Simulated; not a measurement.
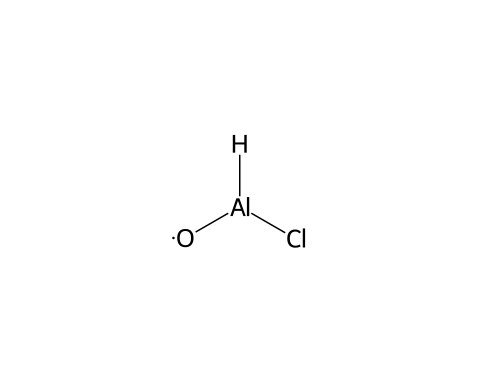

A structural formula. The species is neutral and a spin doublet.

Write the SMILES.

Answer. [O][AlH][Cl]

Give the formula, hydrogens included.

Answer. AlClHO.

An optimisation with PBE0-D4/def2-TZVP gave a structure of which point group?

Answer. Cs.

The parts below concern this one geometry. Atoms keep their numbers from picture to picture. The computed structure is the end point of a PBE0-D4/def2-TZVP optimisation.

Vibrations

Harmonic vibrations computed with UKS PBE0-D4/def2-TZVP at a stationary point of the same level.

List the wavenumbers.

Answer. 6 modes: 170, 455, 528, 588, 823, 2002 cm⁻¹.

Dipole moment

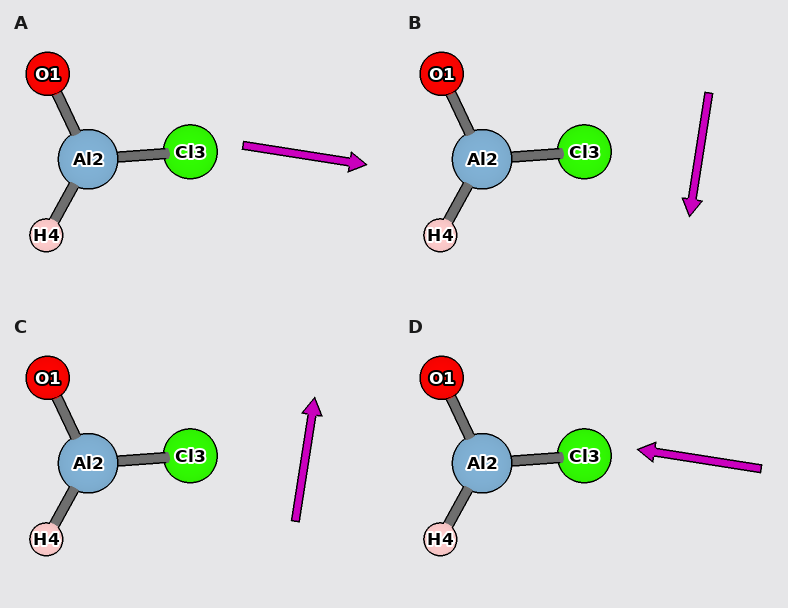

The same molecule four times, each with an arrow. Level of theory: UKS PBE0-D4/def2-TZVP.

Which arrow points along the dipole moment, from the negative to the positive end?

Answer. B. The dipole moment is 1.41 D; it points from the side of O1 to the side of H4 (the outermost atoms at the two ends).

Charges

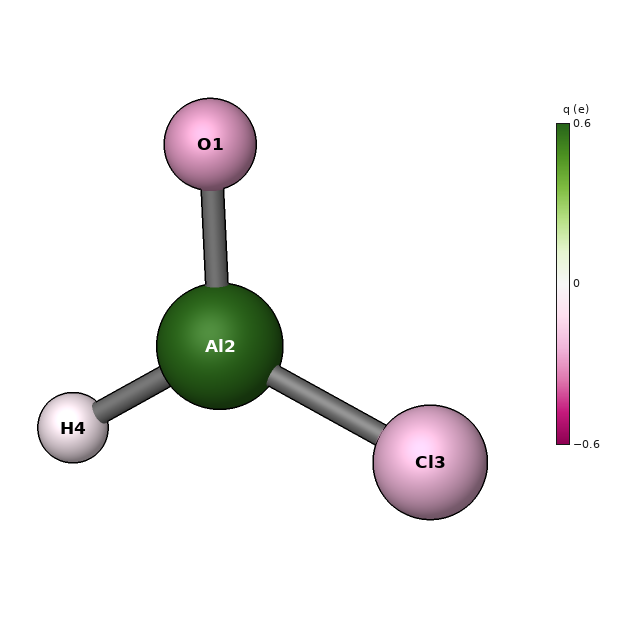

Atoms are coloured by their Mulliken charges. Level of theory: UKS PBE0-D4/def2-TZVP.

Which atom carries the highest charge (most positive or least negative)?

Answer. Al2 (0.58 e).

And the lowest?

Answer. O1 (−0.28 e).

List the Mulliken charges.

| atom | value (e) |
| --- | --- |
| O1 | −0.28 |
| Al2 | 0.58 |
| Cl3 | −0.24 |
| H4 | −0.07 |

Mulliken values depend strongly on the basis set and can even reverse the polarity of a bond.

Wall-clock times with 4 atoms in the input: PBE0-D4/def2-TZVP relaxation, 26 s; PBE0-D4/def2-TZVP vibrational analysis, 33 s. They ran on 2 threads (processor not recorded). Each time covers all that its run computed. The program was a development build.
